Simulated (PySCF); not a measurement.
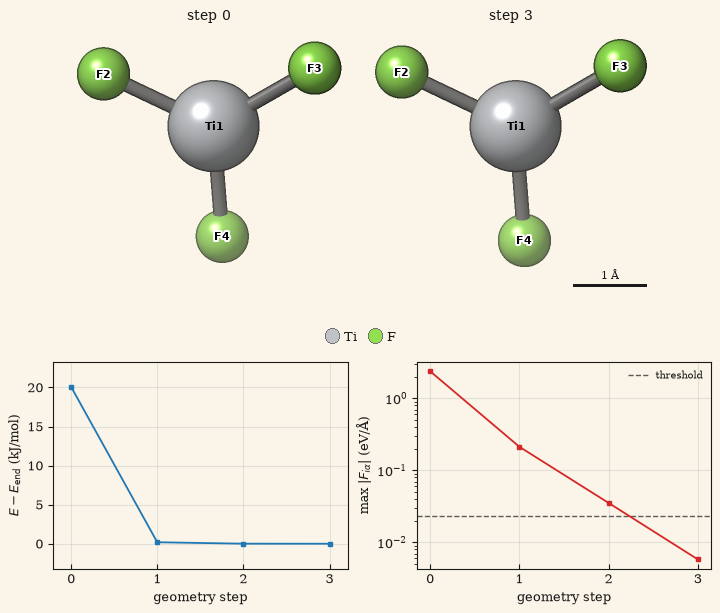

First and last geometry of a relaxation of TiF₃ (multiplicity 2), with the history of the run. A ball-and-stick model, seen at a tilt.

The start comes from GFN2-xTB.

The calculation used PBE0-D3(BJ)/def2-SVP geometry optimisation, gas phase (PySCF). 

Question: Did the run converge, and what did it change?

Answer: It converged. Over 3 geometry steps the energy falls by 20.1 kJ/mol. The largest force component goes from 2.4 to 0.0058 eV/Å. The largest move after the best rigid fit is that of F4, 0.063 Å. By element the largest moves are F 0.063 Å, Ti 0.002 Å. Among the contacts that change: Ti1–F2 1.693 → 1.754 Å. The run took roughly 9 core-seconds on a shared host.

```tsv
step	E − E(0), kJ/mol	largest force component, eV/Å
0	0.00	2.3897
1	-19.89	0.2133
2	-20.07	0.0354
3	-20.08	0.0058
```
